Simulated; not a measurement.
# Metal on semiconductor: Si/AlP/CoSi2

Wanted: barrier heights, local density of states and T(E) for Si/AlP/CoSi2. The semiconductor is Si diamond(111), undoped, with its far face capped by hydrogen, and the metal is CoSi2 fluorite(111), with AlP zinc blende(111) between them (whole bilayers). After relaxation the nearest pair at the metal is Si–Al at 2.50 Å, along the normal. The common net has a side of 3.868 Å, which strains the semiconductor by +0.0 %, the layer between by -0.7 % and the metal by +2.1 %, against typed lattice constants near PBE's. The first steps treat the bulk crystals alone.

Calculated with an electronic-structure code; PBE DFT, plane waves, PAW files, in the first sound run; inputs show where later runs differ.

## (1) Set-up

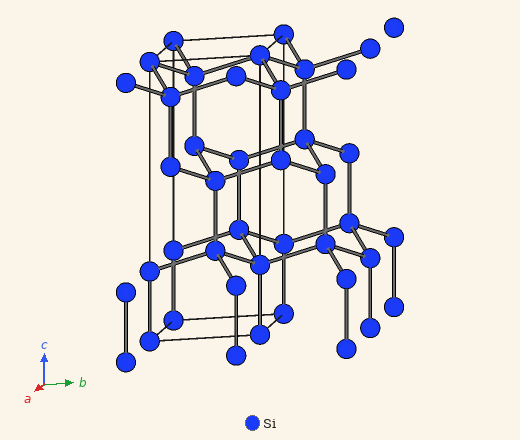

The starting structure, seen slightly off an axis (silicon blue). 2×2×1 cells are drawn. Bonds to atoms that aren't drawn are left out. Some periodic images of atoms are drawn too.

Structure file:

```cif
data_structure
_symmetry_space_group_name_H-M 'Fd-3m:1'
_symmetry_Int_Tables_number 227
_cell_length_a 5.4701
_cell_length_b 5.4701
_cell_length_c 5.4701
_cell_angle_alpha 90.000
_cell_angle_beta 90.000
_cell_angle_gamma 90.000
_cell_volume 163.67
loop_
_atom_site_label
_atom_site_type_symbol
_atom_site_symmetry_multiplicity
_atom_site_Wyckoff_symbol
_atom_site_fract_x
_atom_site_fract_y
_atom_site_fract_z
_atom_site_occupancy
Si1 Si 8 b 0.50000 0.00000 0.00000 1
```

## (2) Layer spacing of the electrode, 6 atoms, electrode Si diamond(111)

The electrode is held to the junction's net and relaxed along the normal; its spacing is used for the ideal lead layers.

input.yaml

```yaml
crystal:
  lattice:
    - [3.868, 0.0, 0.0]
    - [-1.934, 3.3497862618, 0.0]
    - [0.0, 0.0, 9.474102032]
  atoms:
    - { symbol: Si, position: [0.0, 0.0, 0.0] }
    - { symbol: Si, position: [0.0, 0.0, 0.25] }
    - { symbol: Si, position: [0.3333333333, 0.6666666667, 0.3333333333] }
    - { symbol: Si, position: [0.3333333333, 0.6666666667, 0.5833333333] }
    - { symbol: Si, position: [0.6666666667, 0.3333333333, 0.6666666667] }
    - { symbol: Si, position: [0.6666666667, 0.3333333333, 0.9166666667] }
kpoints:
  mp_grid: { grid: [12, 12, 3] }
scf:
  occupations: { method: fermi_dirac, width: 0.1 }
  max_iter: 150
hamiltonian:
  xc: pbe
relax:
  f_tol: 0.01
  max_steps: 40
  cell: { fix: [a, b, angles] }
```

Launch:

```sh
$ dft run input.yaml --threads 8 --pin off --max-ram 24576MiB --backend cpu --events-out ev --progress --plain --runs-dir out
```

Numbers of over 12 decimals in the logs are rounded to 6 here.

The program printed:

```text
Engine: dft, aarch64-unknown-linux-gnu
Pseudopotentials: kind: paw
Pseudopotential: Si, paw, valence charge 4, recommended cutoff 420 eV (normal), Si.paw
Functional definition: PBE
  parameter kappa = 0.804
  parameter beta = 0.066725
  exchange = pbe_x(kappa = kappa, mu = beta*pi^2/3)
  correlation = pbe_c(beta = beta)
Crystal: 6 atoms, lattice volume = 122.756 Å³
Basis set: ecut = 420 eV, 2431 PW (Γ), exchange–correlation on 54×54×128 points (8 copies of the dense FFT grid, shifted against one another)
Bands: 18, of which v1, the nominal top of the filled ones, is band 12 counted from 1 (11 counted from 0)
Symmetry: 36 space group operations
Space group: R-3m (ITA 166), of the structure as read, at distance tolerance 5.0e-5 Å
k-points: 50 of 432
Non-local potential: Si, projectors of the file, l = 0: 2, l = 1: 2, l = 2: 2
PAW form: soft (Blöchl's): semilocal exchange-correlation on the pseudo side does not see the compensation charge
PAW one-centre angular grid: Si, 110 points (default); XC on 64 Gauss nodes
Initial density: superposition of atomic densities (neutral atoms: chi_scale 0, normalization atom), corrected by the library's trained network
Initial wavefunctions: pseudopotential atomic-orbital guess
Functional: x = pbe(κ = 0.804, μ = 0.219515), c = pbe(β = 0.066725)
SCF iter   1: F=—  HF=-3814.860064 eV  |F-HF|=—  |Δ(HF+E_count)|=         —  Δρ=1.29e-3  dr2=1.36e-3  ethr=1.77e-3  ⟨swp⟩=6.6  Hψ=5602  notcnv=0
preconditioner: auto → Resta (q_TF=auto, 2.079 Å⁻¹)  ε∞=5.4  [insulator: Δε(μ)=0.737 eV  Ē_g=7.830 eV  σ=0.100 eV  W_gap=0.95  n_scr=24 (ndim 8)  ℏωp=16.4 eV  f_vac=0.000  D(μ)=0.04/eV (n_scr^D=0)  ε∞_Penn≈5.4]
SCF iter   2: F=—  HF=-3814.861012 eV  |F-HF|=—  |Δ(HF+E_count)|=   9.48e-4  Δρ=6.96e-4  dr2=4.14e-4  ethr=5.68e-6  ⟨swp⟩=2.3  Hψ=1814  notcnv=0
SCF iter   3: F=—  HF=-3814.861168 eV  |F-HF|=—  |Δ(HF+E_count)|=   1.56e-4  Δρ=8.37e-5  dr2=1.12e-5  ethr=1.73e-6  ⟨swp⟩=2.0  Hψ=1500  notcnv=0
SCF iter   4: F=—  HF=-3814.861179 eV  |F-HF|=—  |Δ(HF+E_count)|=   1.05e-5  Δρ=2.15e-5  dr2=9.43e-7  ethr=4.66e-8  ⟨swp⟩=2.0  Hψ=1500  notcnv=0
iter 5 did not close the SCF: its close was put off for the readings that it lacked (scf_convergence_deferred on its scf_iter line)
SCF iter   5: F=-3814.861179 eV  HF=-3814.861179 eV  |F-HF|=2.62e-8  |Δ(HF+E_count)|=   9.27e-7  Δρ=4.84e-6  dr2=1.59e-8  ethr=3.93e-9  ⟨swp⟩=2.0  Hψ=1496  notcnv=0
SCF iter   6: F=-3814.861179 eV  HF=-3814.861179 eV  |F-HF|=8.64e-11  |Δ(HF+E_count)|=   3.07e-8  Δρ=1.61e-6  dr2=2.12e-9  ethr=6.62e-11  ⟨swp⟩=2.1  Hψ=3021  notcnv=0
SCF 1 converged in 6 iterations: F = -3814.861179 eV  dr2 = 2.12e-9
  greatest PAW one-centre occupation: 0.633 electrons in one spin orbital (limit 2), on the Si atom at site 5 (counted from 0), in its partial waves of l = 0
relax step   1: F+E_penalty+E_count = -3814.86117947 eV  Δ(F+E_penalty+E_count) = +0.000e0 eV  max|allowed force component| = 7.205e-4 eV/Å  Δτ_max = 0.0000 Å  P = +0.003 GPa  Ω = 122.756 Å³  fix = [a, b, alpha, beta, gamma]  reactions: a +0.005, b +0.005 GPa  (6 SCF iters, dr2 threshold 1.00e-7 eV, accepted)
Initial density: handed on by an earlier stage of this run
Initial wavefunctions: pseudopotential atomic-orbital guess (no wavefunctions were taken with the density)
iter 1 solved again at ethr=5.58e-8 eV; its pass at ethr=3.10e-3 eV (dr2=1.34e-5 eV) is discarded
SCF iter   1: F=—  HF=-3814.861178 eV  |F-HF|=—  |Δ(HF+E_count)|=         —  Δρ=1.44e-6  dr2=1.24e-9  ethr=5.58e-8  ⟨swp⟩=3.2  Hψ=8277  notcnv=0
eigensolver tolerance schedule: the retry pair's looser diagonalisation over-reported the residual by 10795.03 of it (diagonalisation noise at 0.24 of the residual, at the tolerance the schedule requests for it); recorded, not acted on — ethr = c·dr2/N_el stays at c = 1.0e-1
preconditioner: auto → Resta (q_TF=auto, 2.079 Å⁻¹)  ε∞=5.4  [insulator: Δε(μ)=0.739 eV  Ē_g=7.831 eV  σ=0.100 eV  W_gap=0.95  n_scr=24 (ndim 8)  ℏωp=16.4 eV  f_vac=0.000  D(μ)=0.04/eV (n_scr^D=0)  ε∞_Penn≈5.4]
SCF iter   2: F=—  HF=-3814.861179 eV  |F-HF|=—  |Δ(HF+E_count)|=   1.73e-6  Δρ=1.12e-6  dr2=1.09e-9  ethr=5.17e-12  ⟨swp⟩=3.2  Hψ=2074  notcnv=0
SCF iter   3: F=—  HF=-3814.861179 eV  |F-HF|=—  |Δ(HF+E_count)|=  1.06e-10  Δρ=4.08e-7  dr2=1.47e-10  ethr=4.54e-12  ⟨swp⟩=2.0  Hψ=1247  notcnv=0
SCF iter   4: F=-3814.861179 eV  HF=-3814.861179 eV  |F-HF|=1.36e-12  |Δ(HF+E_count)|=  3.59e-11  Δρ=1.71e-8  dr2=1.73e-13  ethr=1.00e-12  ⟨swp⟩=4.0  Hψ=2907  notcnv=0
SCF 2 converged in 4 iterations: F = -3814.861179 eV  dr2 = 1.73e-13
relax step   2: F+E_penalty+E_count = -3814.86117947 eV  Δ(F+E_penalty+E_count) = -2.924e-10 eV  max|allowed force component| = 7.204e-4 eV/Å  Δτ_max = 0.0000 Å  P = +0.003 GPa  Ω = 122.756 Å³  fix = [a, b, alpha, beta, gamma]  reactions: a +0.005, b +0.005 GPa  stress off target by 1.20e-3 GPa on what of the cell is left free  SCF on the basis re-selected at this cell (its energy is not comparable with the rows above)  (4 SCF iters)
basis re-selected at this cell: Δ(F+E_penalty+E_count) = -2.924e-10 eV, ΔP = +0.000 GPa vs the last step (what re-selecting the basis moved, of the pressure what is left beyond the Pulay correction that the steps carried, after the strain that the cell walked since its last selection, with what the two solves' SCF thresholds leave and, on support functions, any second-order correction that the steps lacked; it is no  [...]
SCF converged after 4 iterations
Free energy (F): -3814.861179 eV
Harris-Foulkes:  -3814.861179 eV  (|F-HF|=1.36e-12)
Internal energy: -3814.858964 eV  (E = F + TS)
E sigma→0 (E₀):  -3814.860071 eV
Entropy (-TS):   -0.002216 eV (-0.369 meV/atom)
Fermi energy:    6.322458 eV
--- Per-component energies (eV) ---
  E_band       = 24.043848
  E_kinetic    = 240.400167
  E_local      = -168.417913  (includes V_loc(G=0)·N_el)
  E_nonlocal   = 155.251767
  E_hartree    = 45.515315
  E_xc         = -330.364243
  E_vxc        = -279.456073  (∫ρ·V_xc dr)
  E_paw        = -3076.584018  (= ΣΔE_a)
  E_vpaw       = -14.764767  (= ΣTr[D̂ρ^β])
  E_aug_tail   = 0.000038  (compensation charges beyond the density's cutoff)
  E_ewald      = -680.660077
  E_smearing   = -0.002216  (= −TS)
  E_closure    = 0.000000  (closes the sum)
  Σ components = -3814.861179   (vs F -3814.861179, Δ=0.00e0)
--- Forces (eV/Å), atoms counted from 1 ---
  atom   1  Si    -0.00000000     0.00000000    -0.00072036
  atom   2  Si     0.00000000    -0.00000000     0.00072036
  atom   3  Si     0.00000000     0.00000000    -0.00072036
  atom   4  Si     0.00000000    -0.00000000     0.00072036
  atom   5  Si    -0.00000000     0.00000000    -0.00072036
  atom   6  Si    -0.00000000    -0.00000000     0.00072036
  max |Σ_I F_I| component: 3.70e-17 eV/Å
--- Stress (GPa, compression-positive) ---
        0.004993      -0.000000       0.000000
        0.000000       0.004993       0.000000
        0.000000      -0.000000      -0.001198
  P = ⅓ Tr σ = 0.0029 GPa (0.029 kbar)
--- Relaxed structure (1 steps of the walk, 1 accepted, 1 SCFs on fresh bases) ---
  F+E_penalty+E_count = -3814.86117947 eV   max|allowed force component| = 7.204e-4 eV/Å   (the final SCF, on the basis selected at the relaxed cell)
  cell:  # Å, volume = 122.7557 Å³
    - [3.868000, 0.0, 0.0]
    - [-1.934000, 3.349786, 0.0]
    - [0.0, 0.0, 9.474102032]
  atoms:
    - { symbol: Si, position: [0.0, 0.0, 0.0] }
    - { symbol: Si, position: [0.0, 0.0, 0.250000] }
    - { symbol: Si, position: [0.333333, 0.666667, 0.333333] }
    - { symbol: Si, position: [0.333333, 0.666667, 0.583333] }
    - { symbol: Si, position: [0.666667, 0.333333, 0.666667] }
    - { symbol: Si, position: [0.666667, 0.333333, 0.916667] }
```

Run time: 1.5 s. Hardware: 8 threads of Arm Neoverse V2, shared host; peak memory 0.51 GiB; 10 s of CPU time.

Little changed from the start: no atom moved by 0.005 Å and no cell edge by 0.1 %.

Numbers from this step:

| Item | Value |
| --- | --- |
| free energy | -3814.8612 eV |
| Fermi energy | 6.322 eV |
| pressure | 0.002930 GPa |

## (3) Layer spacing of the electrode, 9 atoms, electrode CoSi2 fluorite(111)

System of this step: CoSi2. The structure is trigonal, space group R-3m (No. 166). The conventional cell has a = 3.868 Å, b = 3.868 Å, c = 9.150 Å, α = 90.00°, β = 90.00°, γ = 120.00°. Nearest to Si lie 4 Co at 2.29 to 2.36 Å. Co has 8 Si at 2.29 to 2.36 Å nearest. Farther neighbours are not listed.

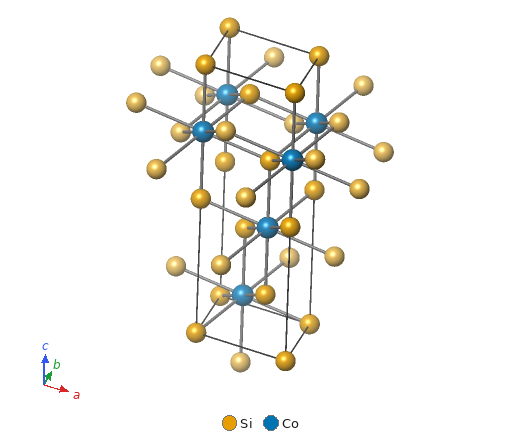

The cell of this step (silicon orange, cobalt blue). Bonds to atoms that aren't drawn are left out. Some periodic images of atoms are drawn too.

The electrode is held to the junction's net and relaxed along the normal; its spacing is used for the ideal lead layers.

input.yaml, the sections that differ from step 2:

```yaml
crystal:
  lattice:
    - [3.868, 0.0, 0.0]
    - [-1.934, 3.3497862618, 0.0]
    - [0.0, 0.0, 9.150208531]
  atoms:
    - { symbol: Si, position: [0.0, 0.0, 0.0] }
    - { symbol: Co, position: [0.3333333333, 0.6666666667, 0.0833333333] }
    - { symbol: Si, position: [0.6666666667, 0.3333333333, 0.1666666667] }
    - { symbol: Si, position: [0.3333333333, 0.6666666667, 0.3333333333] }
    - { symbol: Co, position: [0.6666666667, 0.3333333333, 0.4166666667] }
    - { symbol: Si, position: [0.0, 0.0, 0.5] }
    - { symbol: Si, position: [0.6666666667, 0.3333333333, 0.6666666667] }
    - { symbol: Co, position: [0.0, 0.0, 0.75] }
    - { symbol: Si, position: [0.3333333333, 0.6666666667, 0.8333333333] }
# kpoints, scf, hamiltonian, relax: as in step 2
```

The program printed:

```text
[...]
Crystal: 9 atoms, lattice volume = 118.559 Å³
Basis set: ecut = 420 eV, 2311 PW (Γ), exchange–correlation on 54×54×128 points (8 copies of the dense FFT grid, shifted against one another)
Bands: 47, of which v1, the nominal top of the filled ones, is band 38 counted from 1 (37 counted from 0)
Symmetry: 36 space group operations
[...]
k-points: 50 of 432
[...]
SCF iter   1: F=—  HF=-19197.470447 eV  |F-HF|=—  |Δ(HF+E_count)|=         —  Δρ=3.87e-3  dr2=1.89e-2  ethr=1.77e-3  ⟨swp⟩=7.5  Hψ=9926  notcnv=0  defer=10
[...]
SCF iter   8: F=-19197.470920 eV  HF=-19197.470920 eV  |F-HF|=8.91e-9  |Δ(HF+E_count)|=   1.78e-7  Δρ=5.11e-6  dr2=1.72e-8  ethr=1.33e-10  ⟨swp⟩=4.5  Hψ=7793  notcnv=0
SCF 1 converged in 8 iterations: F = -19197.470920 eV  dr2 = 1.72e-8
[...]
relax step   1: F+E_penalty+E_count = -19197.47092034 eV  Δ(F+E_penalty+E_count) = +0.000e0 eV  max|allowed force component| = 3.443e-1 eV/Å  Δτ_max = 0.0000 Å  P = -4.131 GPa  Ω = 118.559 Å³  fix = [a, b, alpha, beta, gamma]  reactions: a -7.587, b -7.587 GPa  (8 SCF iters, dr2 threshold 1.00e-7 eV, accepted)
Crystal: 9 atoms, lattice volume = 118.623 Å³
[...]
SCF iter   6: F=-19197.490106 eV  HF=-19197.490106 eV  |F-HF|=1.02e-9  |Δ(HF+E_count)|=   1.88e-9  Δρ=1.77e-6  dr2=4.23e-9  ethr=4.30e-11  ⟨swp⟩=1.5  Hψ=7015  notcnv=0
SCF 2 converged in 6 iterations: F = -19197.490106 eV  dr2 = 4.23e-9
relax step   2: F+E_penalty+E_count = -19197.49010634 eV  Δ(F+E_penalty+E_count) = -1.919e-2 eV  max|allowed force component| = 2.098e-1 eV/Å  Δτ_max = 0.0110 Å  P = -4.322 GPa  Ω = 118.623 Å³  energy of the carried Pulay correction = -2.713e-5 eV  fix = [a, b, alpha, beta, gamma]  reactions: a -7.272, b -7.272 GPa  (6 SCF iters, dr2 threshold 9.00e-7 eV, accepted)
Crystal: 9 atoms, lattice volume = 118.564 Å³
[...]
SCF iter   6: F=-19197.501669 eV  HF=-19197.501669 eV  |F-HF|=5.31e-10  |Δ(HF+E_count)|=   3.43e-9  Δρ=2.41e-6  dr2=6.82e-9  ethr=6.41e-11  ⟨swp⟩=1.9  Hψ=7000  notcnv=0
SCF 3 converged in 6 iterations: F = -19197.501669 eV  dr2 = 6.82e-9
relax step   3: F+E_penalty+E_count = -19197.50166873 eV  Δ(F+E_penalty+E_count) = -1.156e-2 eV  max|allowed force component| = 4.017e-3 eV/Å  Δτ_max = 0.0186 Å  P = -4.326 GPa  Ω = 118.564 Å³  energy of the carried Pulay correction = -2.147e-6 eV  fix = [a, b, alpha, beta, gamma]  reactions: a -6.617, b -6.617 GPa  (6 SCF iters, dr2 threshold 9.00e-7 eV, accepted)
[...]
relax step   4: F+E_penalty+E_count = -19197.50170314 eV  Δ(F+E_penalty+E_count) = -3.441e-5 eV  max|allowed force component| = 3.722e-4 eV/Å  Δτ_max = 0.0002 Å  P = -4.420 GPa  Ω = 118.633 Å³  energy of the carried Pulay correction = -3.124e-5 eV  fix = [a, b, alpha, beta, gamma]  reactions: a -6.654, b -6.654 GPa  (6 SCF iters, dr2 threshold 1.66e-7 eV, accepted)
[...]
relax step   5: F+E_penalty+E_count = -19197.50173778 eV  Δ(F+E_penalty+E_count) = -3.464e-5 eV  max|allowed force component| = 3.708e-4 eV/Å  Δτ_max = 0.0000 Å  P = -4.420 GPa  Ω = 118.633 Å³  fix = [a, b, alpha, beta, gamma]  reactions: a -6.655, b -6.655 GPa  stress off target by 5.12e-2 GPa on what of the cell is left free  SCF on the basis re-selected at this cell (its energy is not comparable with the rows above)  (8 SCF iters)
[...]
relax step   6: F+E_penalty+E_count = -19197.50173221 eV  Δ(F+E_penalty+E_count) = +5.576e-6 eV  max|allowed force component| = 1.300e-4 eV/Å  Δτ_max = 0.0001 Å  P = -4.446 GPa  Ω = 118.652 Å³  energy of the carried Pulay correction = -8.368e-6 eV  fix = [a, b, alpha, beta, gamma]  reactions: a -6.668, b -6.668 GPa  (6 SCF iters, dr2 threshold 6.55e-9 eV, accepted)
[...]
SCF iter   8: F=-19197.501742 eV  HF=-19197.501742 eV  |F-HF|=3.64e-12  |Δ(HF+E_count)|=  3.64e-12  Δρ=5.63e-9  dr2=1.54e-14  ethr=1.00e-12  ⟨swp⟩=1.0  Hψ=4900  notcnv=0
SCF 7 converged in 8 iterations: F = -19197.501742 eV  dr2 = 1.54e-14
relax step   7: F+E_penalty+E_count = -19197.50174206 eV  Δ(F+E_penalty+E_count) = -9.850e-6 eV  max|allowed force component| = 1.304e-4 eV/Å  Δτ_max = 0.0000 Å  P = -4.446 GPa  Ω = 118.652 Å³  fix = [a, b, alpha, beta, gamma]  reactions: a -6.668, b -6.668 GPa  stress off target by 2.48e-3 GPa on what of the cell is left free  SCF on the basis re-selected at this cell (its energy is not comparable with the rows above)  (8 SCF iters)
[...]
SCF converged after 8 iterations
Free energy (F): -19197.501742 eV
[...]
Internal energy: -19197.399586 eV  (E = F + TS)
E sigma→0 (E₀):  -19197.450664 eV
Entropy (-TS):   -0.102156 eV (-11.351 meV/atom)
Fermi energy:    12.410758 eV
[...]
--- Forces (eV/Å), atoms counted from 1 ---
  atom   1  Si     0.00000000    -0.00000000     0.00013041
  atom   2  Co     0.00000000    -0.00000000     0.00000000
  atom   3  Si    -0.00000000     0.00000000    -0.00013041
  atom   4  Si    -0.00000000    -0.00000000     0.00013041
  atom   5  Co    -0.00000000     0.00000000    -0.00000000
  atom   6  Si    -0.00000000     0.00000000    -0.00013041
  atom   7  Si     0.00000000    -0.00000000     0.00013041
  atom   8  Co     0.00000000    -0.00000000     0.00000000
  atom   9  Si     0.00000000     0.00000000    -0.00013041
  max |Σ_I F_I| component: 1.23e-17 eV/Å
--- Stress (GPa, compression-positive) ---
       -6.668029       0.000000       0.000000
        0.000000      -6.668029      -0.000000
       -0.000000      -0.000000      -0.002481
  P = ⅓ Tr σ = -4.4462 GPa (-44.462 kbar)
--- Relaxed structure (5 steps of the walk, 5 accepted, 2 SCFs on fresh bases) ---
[...]
cell:  # Å, volume = 118.6521 Å³
    - [3.868000, 0, 0]
    - [-1.934000, 3.349786, 0]
    - [0, 0, 9.157397]
  atoms:
    - { symbol: Si, position: [5.61565179779425e-19, 0, 0.00320728] }
    - { symbol: Co, position: [0.333333, 0.666667, 0.083333] }
    - { symbol: Si, position: [0.666667, 0.333333, 0.163459] }
    - { symbol: Si, position: [0.333333, 0.666667, 0.336541] }
    - { symbol: Co, position: [0.666667, 0.333333, 0.416667] }
    - { symbol: Si, position: [-5.615651797794254e-19, 0, 0.496793] }
    - { symbol: Si, position: [0.666667, 0.333333, 0.669874] }
    - { symbol: Co, position: [0, 0, 0.750000] }
    - { symbol: Si, position: [0.333333, 0.666667, 0.830126] }
```

Elapsed: 13 s, on 8 threads; peak memory 0.72 GiB; 97 s of CPU time.

This run has no spin polarisation, although Co can carry a moment.

The steps of the relaxation:

| step | energy less that of the first step (eV) | largest force component (eV/Å) | pressure (GPa) | volume (Å³) |
| --- | --- | --- | --- | --- |
| 1 | 0.0000 | 0.3443 | -4.13 | 118.56 |
| 2 | -0.0192 | 0.2098 | -4.32 | 118.62 |
| 3 | -0.0307 | 0.0040 | -4.33 | 118.56 |
| 4 | -0.0308 | 0.0004 | -4.42 | 118.63 |
| 5* | -0.0308 | 0.0004 | -4.42 | 118.63 |
| 6 | -0.0308 | 0.0001 | -4.45 | 118.65 |
| 7* | -0.0308 | 0.0001 | -4.45 | 118.65 |

Relaxation steps marked * repeat the geometry before them on a plane-wave basis chosen anew for their cell, so energy and pressure can jump there.

The run keeps the 36 symmetry operations that it works with, so distortions that break them were not tested.

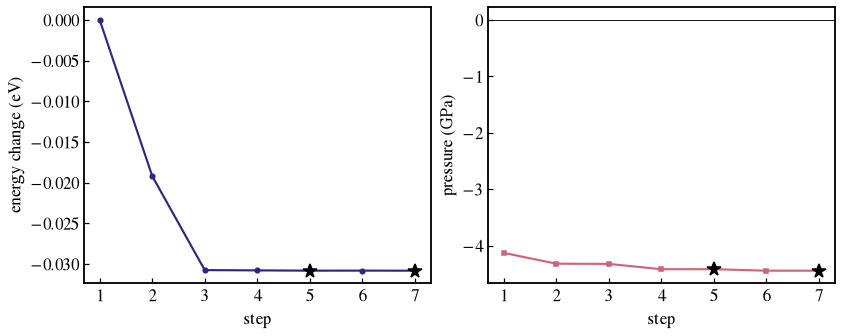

Energy and pressure along the relaxation. Stars mark steps on a basis chosen anew.

| conventional cell, symmetrised | before | after | change |
| --- | --- | --- | --- |
| a (Å) | 3.868 | 3.868 | -0.0 % |
| b (Å) | 3.868 | 3.868 | -0.0 % |
| c (Å) | 9.150 | 9.157 | +0.1 % |
| volume (Å³/atom) | 13.17 | 13.18 | +0.1 % |

The atoms that moved most (Å, as changes of fractional coordinates times the final cell):

| atom | dx | dy | dz | length |
| --- | --- | --- | --- | --- |
| Si6 | 0.000 | 0.000 | -0.029 | 0.029 |
| Si9 | 0.000 | 0.000 | -0.029 | 0.029 |
| Si3 | 0.000 | 0.000 | -0.029 | 0.029 |
| Si7 | 0.000 | 0.000 | 0.029 | 0.029 |
| Si1 | 0.000 | 0.000 | 0.029 | 0.029 |
| Si4 | 0.000 | 0.000 | 0.029 | 0.029 |

This step gave:

- free energy: -19197.5017 eV
- Fermi energy: 12.41 eV
- pressure: -4.446 GPa

The relaxation ends with a largest force component of 1.3e-4 eV/Å.

(Continued in part 2 of 5.)

[Logs are printed without paths, hosts, clocks, repeated set-up lines and the standing remarks that a program may print on its own settings, such as how far it seeks lower states.]

[Hosts, paths, dates, database ids (printed as entryN), source tags and the programs' standing remarks are cut or masked in the printed files.]
